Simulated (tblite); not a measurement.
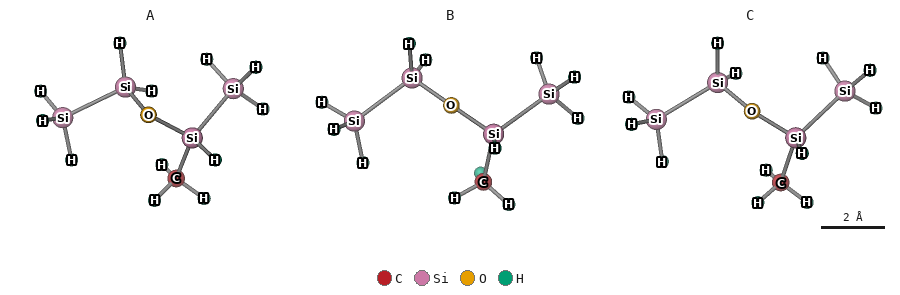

3 geometries from one relaxation of CH₁₂OSi₄, in shuffled order. Style: ball-and-stick. Shown face on.

Level of theory: GFN2-xTB geometry optimisation, gas phase (tblite). 

Order the frames from highest to lowest energy.

A, C, B. They are steps 0, 28, 112, at +1.317 eV, +0.078 eV relative to the last. The largest move after the best rigid fit is that of an H atom, 1.30 Å. By element the largest moves are H 1.30 Å, O 0.84 Å, Si 0.53 Å, C 0.25 Å. Some distances before and after: Si–Si 2.746 → 3.206 Å, Si–Si 2.219 → 2.307 Å, O–Si 1.710 → 1.623 Å, Si–Si 2.252 → 2.301 Å. Among the angles between lasting bonds that change: Si–O–Si 107.2° → 160.4°, H–Si–H 114.5° → 105.9°, O–Si–H 109.9° → 101.4°. Among other motions, groups turn about Si–Si by about 25°, O–Si by about 20°, Si–Si by about 20°. Over 112 geometry steps the energy falls by 1.317 eV.

The GFN2-xTB geometry optimisation behind this (18 atoms in its input) took 1.1 s on one thread of Arm Neoverse V1, with a peak memory of 0.18 GiB. The host was shared with other jobs, which can slow a run.
